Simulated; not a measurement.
# What BaTiO3 (model cell, started as cubic perovskite with Ti in the octahedra) distorts into, part 2 of 3

Aim: this structure of BaTiO3 (model cell, started as cubic perovskite with Ti in the octahedra) is to be tested for unstable modes, and one is followed downhill.

DFT PBEsol, scalar-relativistic, plane waves, PAW; PAW set soft_1.

So far, highest frequency on the path or at a solved wavevector (cm⁻¹): step 2 (the dispersion) 749. Also lowest frequency on the path (cm⁻¹): step 2 -188.

## (4) The mode frozen in, largest atomic shift 0.04 Å

The atoms are moved along the unstable eigenvector, the largest shift by 0.04 Å, with the cell fixed.

input.yaml reads:

```yaml
crystal:
  lattice:
    - [3.9701498195, 0.0, 0.0]
    - [0.0, 3.9701498195, 0.0]
    - [0.0, 0.0, 7.940299639]
  atoms:
    - { symbol: Ba, position: [0.0, 0.0, 0.0] }
    - { symbol: Ba, position: [0.0, 0.0, 0.5] }
    - { symbol: Ti, position: [0.5, 0.5100751865, 0.25] }
    - { symbol: Ti, position: [0.5, 0.4899248135, 0.75] }
    - { symbol: O, position: [0.5, 0.5, 0.0] }
    - { symbol: O, position: [0.5, 0.5, 0.5] }
    - { symbol: O, position: [0.5, -0.0094162979, 0.25] }
    - { symbol: O, position: [0.5, 0.0094162979, 0.75] }
    - { symbol: O, position: [0.0, 0.4945304175, 0.25] }
    - { symbol: O, position: [0.0, 0.5054695825, 0.75] }
kpoints:
  mp_grid: { grid: [6, 6, 4] }
hamiltonian:
  xc: pbesol
  pseudopotentials: { kind: paw, paw: { folder: soft_1 }, xc_functional: pbe }
scf:
  occupations: { method: gaussian, width: 0.02 }
output:
  forces: true
  stress: true
  eigenvalues: true
```

On the command line:

```bash
> dft run input.yaml --threads 4 --pin off --max-ram 16384MiB --backend cpu --events-out ev --progress --plain --runs-dir out
```

Numbers of over 12 decimals in the logs are rounded to 6 here.

The program printed:

```text
[...]
Crystal: 10 atoms, lattice volume = 125.156 Å³
Basis set: ecut = 420 eV, 2459 PW (Γ), exchange–correlation on 54×54×108 points (8 copies of the dense FFT grid, shifted against one another)
Bands: 50, of which v1, the nominal top of the filled ones, is band 40 counted from 1 (39 counted from 0)
Symmetry: 8 space group operations
[...]
k-points: 48 of 144
[...]
k-point 0: bands = [... 36 lower, 9.7586, 10.3415, 10.3612, 10.3926, 12.3172, 12.3491, 12.4059, 12.5551, ... 4 higher]
  k-point 1: bands = [... 36 lower, 9.8294, 9.9853, 10.2127, 10.2418, 12.4267, 12.5320, 12.6525, 12.6797, ... 4 higher]
  k-point 2: bands = [... 36 lower, 9.9775, 9.9775, 10.0164, 10.0164, 12.4783, 12.4783, 13.3308, 13.3308, ... 4 higher]
  k-point 47: bands = [... 36 lower, 9.9696, 9.9696, 10.4284, 10.4284, 14.4964, 14.4964, 14.5181, 14.5181, ... 4 higher]
[key lines of the parts left out:]
SCF converged after 8 iterations
Free energy (F): -20055.250724 eV
Fermi energy:    11.401794 eV
P = ⅓ Tr σ = 0.4022 GPa (4.022 kbar)
```

Elapsed: 5.7 s, on 4 threads of Arm Neoverse V1, shared host; peak memory 0.6 GiB; 22 s of CPU time.

This step gave:

```yaml
pressure: 0.4022 GPa
gap_on_the_k_mesh: 1.831 eV
energy_from_the_undistorted_cell: -0.64 meV/atom
```

The energy, extrapolated to zero smearing, is -0.64 meV/atom against the undistorted cell.

The run ends at a pressure of 0.40 GPa, with forces up to 0.088 eV/Å.

## (5) Energy along the mode, all amplitudes (two of the runs are shown above)

An imaginary frequency means negative curvature, so the energy should fall and then rise again as anharmonic terms take over.

This step gave:

- depth at the lowest point sampled: 0.64 meV/atom
- largest atomic shift at that point: 0.04 Å

Energy from the parent against largest atomic shift:

| largest atomic shift (Å) | energy from the parent (meV/atom) |
| --- | --- |
| 0.0000 | 0 |
| 0.0400 | -0.64 |
| 0.0800 | 0.491 |
| 0.1400 | 24.5 |

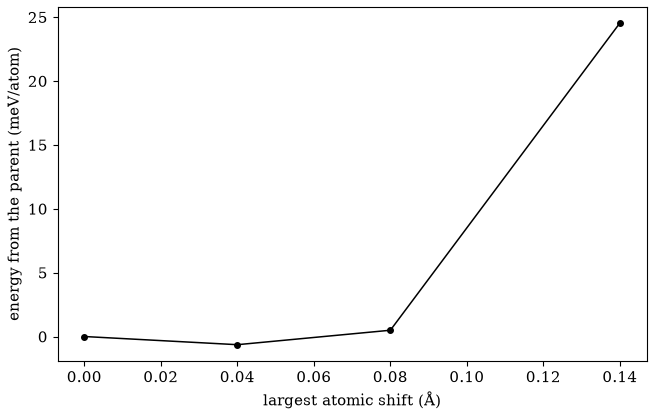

Energy from the parent against largest atomic shift.

Displacement at unit largest shift by atom:

| atom | x (Å) | y (Å) | z (Å) | size |
| --- | --- | --- | --- | --- |
| Ba1 | 0.00 | 0.00 | 0.00 | 0.00 |
| Ba2 | 0.00 | 0.00 | 0.00 | 0.00 |
| Ti3 | 0.00 | 1.00 | 0.00 | 1.00 |
| Ti4 | 0.00 | -1.00 | 0.00 | 1.00 |
| O5 | 0.00 | 0.00 | 0.00 | 0.00 |
| O6 | 0.00 | 0.00 | 0.00 | 0.00 |
| O7 | 0.00 | -0.94 | 0.00 | 0.94 |
| O8 | 0.00 | 0.94 | 0.00 | 0.94 |
| O9 | 0.00 | -0.54 | 0.00 | 0.54 |
| O10 | 0.00 | 0.54 | 0.00 | 0.54 |

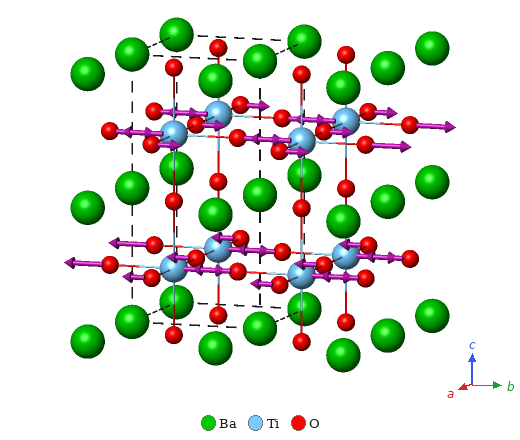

Displacement at unit largest shift as arrows, the longest 1 Å. 2×2×1 cells are drawn. Some periodic images of atoms are drawn too.

The lowest of the steps tried is at 0.04 Å, 0.64 meV/atom below the parent; the bottom of the well need not coincide with a step.

## (6) Relaxing from the distorted cell

Starting from the lowest point found, all atoms and the cell are let go, so that strain and other modes of the same symmetry can join in.

Edit input.yaml of step 4 so:

```diff
@@ -22,3 +22,3 @@
 scf:
-  occupations: { method: gaussian, width: 0.02 }
+  occupations: { method: fixed }
 output:
@@ -27 +27,6 @@
   eigenvalues: true
+relax:
+  adjacent_minimum: "off"
+  f_tol: 0.002
+  max_steps: 120
+  cell: { stress_tol: 0.03 }
```

The program printed:

```text
[...]
Crystal: 10 atoms, lattice volume = 125.156 Å³
Basis set: ecut = 420 eV, 2459 PW (Γ), exchange–correlation on 54×54×108 points (8 copies of the dense FFT grid, shifted against one another)
Bands: 50, of which v1, the nominal top of the filled ones, is band 40 counted from 1 (39 counted from 0)
Symmetry: 8 space group operations
[...]
k-points: 48 of 144
[...]
SCF iter   1: F=—  HF=-20056.140343 eV  |F-HF|=—  |Δ(HF+E_count)|=         —  Δρ=5.63e-2  dr2=4.15e0  ethr=3.10e-3  ⟨swp⟩=4.6  Hψ=7824  notcnv=0  defer=282
[...]
SCF iter   9: F=-20055.250724 eV  HF=-20055.250724 eV  |F-HF|=2.26e-8  |Δ(HF+E_count)|=   5.78e-7  Δρ=9.19e-6  dr2=9.03e-8  ethr=1.25e-10  ⟨swp⟩=9.8  Hψ=13027  notcnv=0
SCF 1 converged in 9 iterations: F = -20055.250724 eV  dr2 = 9.03e-8
[...]
relax step   1: F+E_penalty+E_count = -20055.25072437 eV  Δ(F+E_penalty+E_count) = +0.000e0 eV  max|allowed force component| = 8.794e-2 eV/Å  Δτ_max = 0.0000 Å  P = +0.402 GPa  Ω = 125.156 Å³  (9 SCF iters, dr2 threshold 1.00e-7 eV, accepted)
Crystal: 10 atoms, lattice volume = 125.436 Å³
[...]
iter 1 solved again at ethr=1.06e-6 eV; its pass at ethr=3.10e-3 eV (dr2=8.48e-4 eV) is discarded
[...]
SCF iter   6: F=-20055.251359 eV  HF=-20055.251359 eV  |F-HF|=1.44e-8  |Δ(HF+E_count)|=   3.93e-7  Δρ=9.38e-6  dr2=6.23e-8  ethr=1.25e-9  ⟨swp⟩=3.1  Hψ=9333  notcnv=0
SCF 2 converged in 6 iterations: F = -20055.251359 eV  dr2 = 6.23e-8
relax step   2: F+E_penalty+E_count = -20055.25135893 eV  Δ(F+E_penalty+E_count) = -6.346e-4 eV  max|allowed force component| = 1.039e-1 eV/Å  Δτ_max = 0.0129 Å  P = -0.019 GPa  Ω = 125.436 Å³  energy of the carried Pulay correction = -7.629e-4 eV  (6 SCF iters, dr2 threshold 1.00e-6 eV, accepted)
Crystal: 10 atoms, lattice volume = 125.516 Å³
[...]
SCF iter   5: F=-20055.252074 eV  HF=-20055.252074 eV  |F-HF|=1.83e-7  |Δ(HF+E_count)|=   2.28e-7  Δρ=1.60e-5  dr2=3.05e-7  ethr=8.43e-10  ⟨swp⟩=10.0  Hψ=11448  notcnv=0
SCF 3 converged in 5 iterations: F = -20055.252074 eV  dr2 = 3.05e-7
relax step   3: F+E_penalty+E_count = -20055.25207383 eV  Δ(F+E_penalty+E_count) = -7.149e-4 eV  max|allowed force component| = 7.874e-2 eV/Å  Δτ_max = 0.0057 Å  P = -0.102 GPa  Ω = 125.516 Å³  energy of the carried Pulay correction = -9.823e-4 eV  (5 SCF iters, dr2 threshold 6.74e-7 eV, accepted)
[...]
relax step   4: F+E_penalty+E_count = -20055.25444102 eV  Δ(F+E_penalty+E_count) = -2.367e-3 eV  max|allowed force component| = 9.117e-2 eV/Å  Δτ_max = 0.0100 Å  P = -0.178 GPa  Ω = 125.720 Å³  energy of the carried Pulay correction = -1.536e-3 eV  (6 SCF iters, dr2 threshold 3.88e-7 eV, accepted)
[...]
relax step   5: F+E_penalty+E_count = -20055.25123837 eV  Δ(F+E_penalty+E_count) = +3.203e-3 eV  max|allowed force component| = 1.710e-1 eV/Å  Δτ_max = 0.0451 Å  P = +0.326 GPa  Ω = 126.464 Å³  energy of the carried Pulay correction = -3.550e-3 eV  (7 SCF iters, dr2 threshold 5.20e-7 eV, rejected (line search))
[...]
relax step   6: F+E_penalty+E_count = -20055.25777764 eV  Δ(F+E_penalty+E_count) = -3.337e-3 eV  max|allowed force component| = 3.996e-3 eV/Å  Δτ_max = 0.0234 Å  P = +0.037 GPa  Ω = 126.044 Å³  energy of the carried Pulay correction = -2.414e-3 eV  (11 SCF iters, accepted)
[...]
relax step   7: F+E_penalty+E_count = -20055.25766430 eV  Δ(F+E_penalty+E_count) = +1.133e-4 eV  max|allowed force component| = 4.118e-4 eV/Å  Δτ_max = 0.0013 Å  P = -0.003 GPa  Ω = 126.092 Å³  energy of the carried Pulay correction = -2.543e-3 eV  (6 SCF iters, dr2 threshold 1.32e-8 eV, accepted)
[...]
relax step   8: F+E_penalty+E_count = -20055.26085379 eV  Δ(F+E_penalty+E_count) = -3.189e-3 eV  max|allowed force component| = 6.355e-4 eV/Å  Δτ_max = 0.0000 Å  P = +0.033 GPa  Ω = 126.092 Å³  stress off target by 8.91e-2 GPa  SCF on the basis re-selected at this cell (its energy is not comparable with the rows above)  (7 SCF iters)
[...]
relax step   9: F+E_penalty+E_count = -20055.26072878 eV  Δ(F+E_penalty+E_count) = +1.250e-4 eV  max|allowed force component| = 4.749e-4 eV/Å  Δτ_max = 0.0012 Å  P = -0.004 GPa  Ω = 126.147 Å³  energy of the carried Pulay correction = -1.502e-4 eV  (6 SCF iters, dr2 threshold 1.98e-8 eV, accepted)
[...]
SCF iter   7: F=-20055.260784 eV  HF=-20055.260784 eV  |F-HF|=1.82e-11  |Δ(HF+E_count)|=  3.64e-12  Δρ=1.89e-7  dr2=2.60e-11  ethr=1.00e-12  ⟨swp⟩=10.4  Hψ=10586  notcnv=0
SCF 10 converged in 7 iterations: F = -20055.260784 eV  dr2 = 2.60e-11
relax step  10: F+E_penalty+E_count = -20055.26078363 eV  Δ(F+E_penalty+E_count) = -5.485e-5 eV  max|allowed force component| = 4.726e-4 eV/Å  Δτ_max = 0.0000 Å  P = -0.003 GPa  Ω = 126.147 Å³  stress off target by 6.49e-3 GPa  SCF on the basis re-selected at this cell (its energy is not comparable with the rows above)  (7 SCF iters)
[...]
SCF converged after 7 iterations
Free energy (F): -20055.260784 eV
[...]
Internal energy: -20055.260784 eV  (E = F + TS)
E sigma→0 (E₀):  -20055.260784 eV
Fermi energy:    10.437355 eV
[...]
--- Forces (eV/Å), atoms counted from 1 ---
  atom   1  Ba     0.00000000     0.00000000     0.00000000
  atom   2  Ba     0.00000000     0.00000000     0.00000000
  atom   3  Ti     0.00000000     0.00003467     0.00000000
  atom   4  Ti     0.00000000    -0.00003467     0.00000000
  atom   5  O      0.00000000     0.00000000     0.00000000
  atom   6  O     -0.00000000     0.00000000    -0.00000000
  atom   7  O      0.00000000    -0.00047261     0.00000000
  atom   8  O      0.00000000     0.00047261     0.00000000
  atom   9  O      0.00000000    -0.00000626     0.00000000
  atom  10  O      0.00000000     0.00000626     0.00000000
  max |Σ_I F_I| component: 8.47e-22 eV/Å
--- Stress (GPa, compression-positive) ---
       -0.006493       0.000000       0.000000
        0.000000       0.003126       0.000000
        0.000000       0.000000      -0.005453
  P = ⅓ Tr σ = -0.0029 GPa (-0.029 kbar)
--- Band table (eV; the first three rows and the last of 48) ---
  k-point 0: bands = [... 36 lower, 9.5403, 10.1230, 10.1277, 10.2546, 12.2670, 12.3552, 12.5393, 12.7027, ... 6 higher]
  k-point 1: bands = [... 36 lower, 9.6126, 9.8535, 9.9722, 10.0147, 12.5617, 12.6003, 12.6775, 12.6779, ... 6 higher]
  k-point 2: bands = [... 36 lower, 9.6998, 9.6998, 9.7968, 9.7968, 12.6177, 12.6177, 13.2775, 13.2775, ... 6 higher]
  k-point 47: bands = [... 36 lower, 9.9047, 9.9047, 10.2570, 10.2570, 14.4123, 14.4123, 14.4293, 14.4293, ... 6 higher]
--- Relaxed structure (8 steps of the walk, 7 accepted, 2 SCFs on fresh bases) ---
  F+E_penalty+E_count = -20055.26078363 eV   max|allowed force component| = 4.726e-4 eV/Å   (the final SCF, on the basis selected at the relaxed cell)
  cell:  # Å, volume = 126.1473 Å³
    - [3.958052, 0.0, 0.0]
    - [0.0, 4.019457, 0.0]
    - [0.0, 0.0, 7.929196]
  atoms:
    - { symbol: Ba, position: [0, 0, 0] }
    - { symbol: Ba, position: [0, 0, 0.500000] }
    - { symbol: Ti, position: [0.5, 0.521303, 0.250000] }
    - { symbol: Ti, position: [0.5, 0.478697, 0.750000] }
    - { symbol: O, position: [0.5, 0.500000, 0] }
    - { symbol: O, position: [0.5, 0.500000, 0.500000] }
    - { symbol: O, position: [0.5, -0.015799, 0.250000] }
    - { symbol: O, position: [0.5, 0.015799, 0.750000] }
    - { symbol: O, position: [0, 0.491143, 0.250000] }
    - { symbol: O, position: [0, 0.508857, 0.750000] }
```

The job ended after 60 s (4 threads; peak memory 0.64 GiB; 3.9 min of CPU time).

The steps of the relaxation:

| step | energy less that of the first step (eV) | largest force component (eV/Å) | pressure (GPa) | volume (Å³) |
| --- | --- | --- | --- | --- |
| 1 | 0.0000 | 0.0879 | 0.40 | 125.16 |
| 2 | -0.0006 | 0.1039 | -0.02 | 125.44 |
| 3 | -0.0013 | 0.0787 | -0.10 | 125.52 |
| 4 | -0.0037 | 0.0912 | -0.18 | 125.72 |
| 5 | -0.0005 | 0.1710 | 0.33 | 126.46 |
| 6 | -0.0071 | 0.0040 | 0.04 | 126.04 |
| 7 | -0.0069 | 0.0004 | 0.00 | 126.09 |
| 8* | -0.0101 | 0.0006 | 0.03 | 126.09 |
| 9 | -0.0100 | 0.0005 | 0.00 | 126.15 |
| 10* | -0.0101 | 0.0005 | 0.00 | 126.15 |

Relaxation steps marked * repeat the geometry before them on a plane-wave basis chosen anew for their cell, so energy and pressure can jump there. Relaxation step 5 was tried and not accepted.

Forces are held to the 8 operations that the run works with; a distortion that breaks them can't arise in this run.

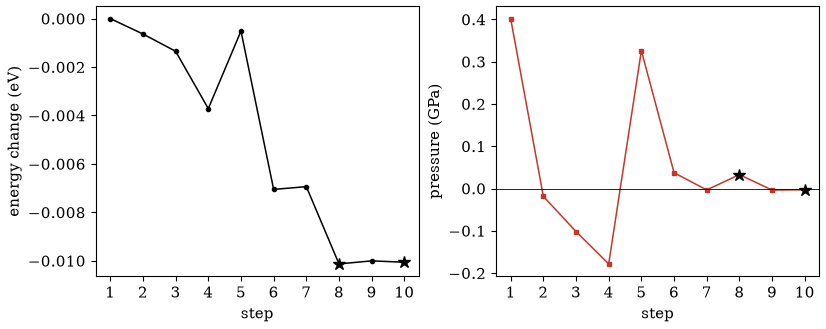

Energy and pressure along the relaxation. Stars mark steps on a basis chosen anew.

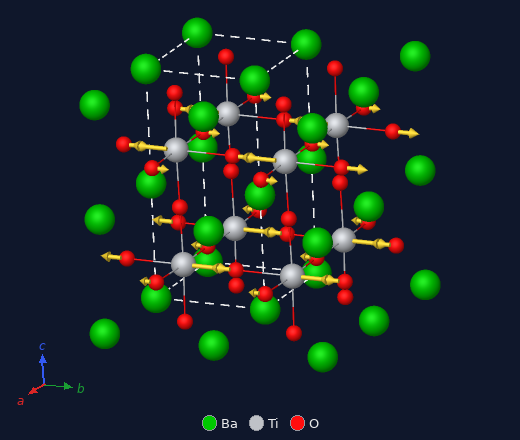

Displacements in the relaxation, exaggerated, measured against the changing cell; the longest in the cell stands for 0.05 Å. 2×2×1 cells are drawn. Some periodic images of atoms are drawn too.

| cell as run | before | after | change |
| --- | --- | --- | --- |
| a (Å) | 3.970 | 3.958 | -0.3 % |
| b (Å) | 3.970 | 4.019 | +1.2 % |
| c (Å) | 7.940 | 7.929 | -0.1 % |
| volume (Å³/atom) | 12.52 | 12.61 | +0.8 % |

The atoms that moved most (Å, as changes of fractional coordinates times the final cell):

| atom | dx | dy | dz | length |
| --- | --- | --- | --- | --- |
| Ti3 | 0.000 | 0.045 | 0.000 | 0.045 |
| Ti4 | 0.000 | -0.045 | 0.000 | 0.045 |
| O7 | 0.000 | -0.026 | 0.000 | 0.026 |
| O8 | 0.000 | 0.026 | 0.000 | 0.026 |
| O9 | 0.000 | -0.014 | 0.000 | 0.014 |
| O10 | 0.000 | 0.014 | 0.000 | 0.014 |

Numbers from this step:

```yaml
pressure: -0.002940 GPa
gap_on_the_k_mesh: 1.830 eV
volume_per_atom: 12.61 Å³
```

The distorted start has space group Pmma; the relaxation ends in Pmma.

## (7) The new phase in its own primitive cell

The relaxed structure is symmetrised, reduced to its primitive cell and relaxed tightly, as its phonons need.

input.yaml, the sections that differ from step 6:

```yaml
crystal:
  lattice:
    - [7.9291961122, 0.0, 0.0]
    - [0.0, 3.9580524807, 0.0]
    - [0.0, 0.0, 4.0194569655]
  atoms:
    - { symbol: Ba, position: [0.0, 0.0, 0.0] }
    - { symbol: Ba, position: [0.5, 0.0, 0.0] }
    - { symbol: Ti, position: [0.25, 0.5, 0.5213031285] }
    - { symbol: Ti, position: [0.75, 0.5, 0.4786968715] }
    - { symbol: O, position: [0.0, 0.5, 0.5] }
    - { symbol: O, position: [0.5, 0.5, 0.5] }
    - { symbol: O, position: [0.25, 0.5, 0.9842014039] }
    - { symbol: O, position: [0.75, 0.5, 0.0157985961] }
    - { symbol: O, position: [0.25, 0.0, 0.49114342] }
    - { symbol: O, position: [0.75, 0.0, 0.50885658] }
kpoints:
  mp_grid: { grid: [4, 6, 6] }
relax:
  adjacent_minimum: "off"
  f_tol: 0.001
  max_steps: 60
  cell: { stress_tol: 0.01 }
# hamiltonian, scf, output: as in step 6
```

The program printed:

```text
[...]
Crystal: 10 atoms, lattice volume = 126.147 Å³
Basis set: ecut = 420 eV, 2451 PW (Γ), exchange–correlation on 108×54×54 points (8 copies of the dense FFT grid, shifted against one another)
Bands: 50, of which v1, the nominal top of the filled ones, is band 40 counted from 1 (39 counted from 0)
Symmetry: 8 space group operations
[...]
k-points: 48 of 144
[...]
- { symbol: Ba, position: [0.5, 0.0, 0.0] }
    - { symbol: Ti, position: [0.25, 0.5, 0.5213031285] }
    - { symbol: Ti, position: [0.75, 0.5, 0.478697] }
    - { symbol: O, position: [0.0, 0.5, 0.5] }
    - { symbol: O, position: [0.5, 0.5, 0.5] }
    - { symbol: O, position: [0.25, 0.5, 0.9842014039] }
    - { symbol: O, position: [0.75, 0.5, 0.015799] }
    - { symbol: O, position: [0.25, 0.0, 0.49114342] }
    - { symbol: O, position: [0.75, 0.0, 0.508857] }
[key lines of the parts left out:]
SCF converged after 10 iterations
Free energy (F): -20055.260784 eV
Fermi energy:    10.437355 eV
P = ⅓ Tr σ = -0.0029 GPa (-0.029 kbar)
```

It took 14 s on 4 threads; peak memory 0.63 GiB; 56 s of CPU time.

Little changed from the start: no atom moved by 0.005 Å and no cell edge by 0.1 %.

Numbers from this step:

| Quantity | Value |
| --- | --- |
| pressure | -0.002936 GPa |
| direct gap on mesh | 2.012 eV |

The largest force component left is 0.47 meV/Å and the pressure is -0.003 GPa, within the tolerances set. The cell now holds 12.61 Å³/atom.

(Continued in part 3 of 3.)

[Logs are printed without paths, hosts, clocks, repeated set-up lines and the standing remarks that a program may print on its own settings, such as how far it seeks lower states.]

[Hosts, paths, dates, database ids (printed as entryN), source tags and the programs' standing remarks are cut or masked in the printed files.]
